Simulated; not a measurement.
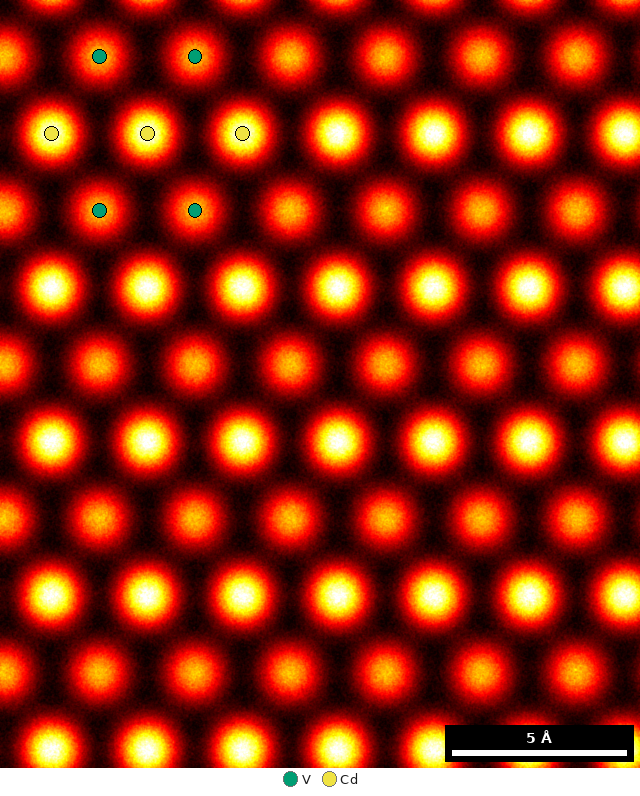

iDPC-like image of VCd (P4/mmm, No. 123) along [100]. Simulated as the projected potential of neutral atoms (B = 0.5 Å²) blurred by a 1.30 Å probe, the thin-sample limit of integrated differential phase contrast. Shot noise was added. Model: coordinates from a relaxation with the program, DFT PBE, scalar-relativistic, plane waves, PAW; the starting structure was generated, so it need not be a known form of this composition.

Coloured dots in one corner mark the columns of the model.

> What can be read from this image?

The columns repeat on a rectangular net of 2.75 × 4.44 Å (plane group p2mm). The brightest columns hold 1 Cd per repeat; in falling brightness follow 1 V (about 65 %). Brightness is counted from the darkest point of the image. The closest visible columns (V and Cd) are 2.61 Å apart in projection. Along the beam the structure repeats every 2.75 Å (by the cell; the image doesn't show it).

```json
{"column": "Cd", "atoms along the beam per repeat": "1 Cd", "peak brightness": "100 %"}
{"column": "V", "atoms along the beam per repeat": "1 V", "peak brightness": "65 %"}
```

The PBE cell relaxation behind this (2 atoms in its input) took 88 s of wall time on one thread of Arm Neoverse V1, with a peak memory of 0.43 GiB. Launch command: `dft run input.yaml --threads 1 --pin off --max-ram 2560MiB --backend cpu --events-out ev --progress --plain --runs-dir out`. The host was shared, and the program was a development build.
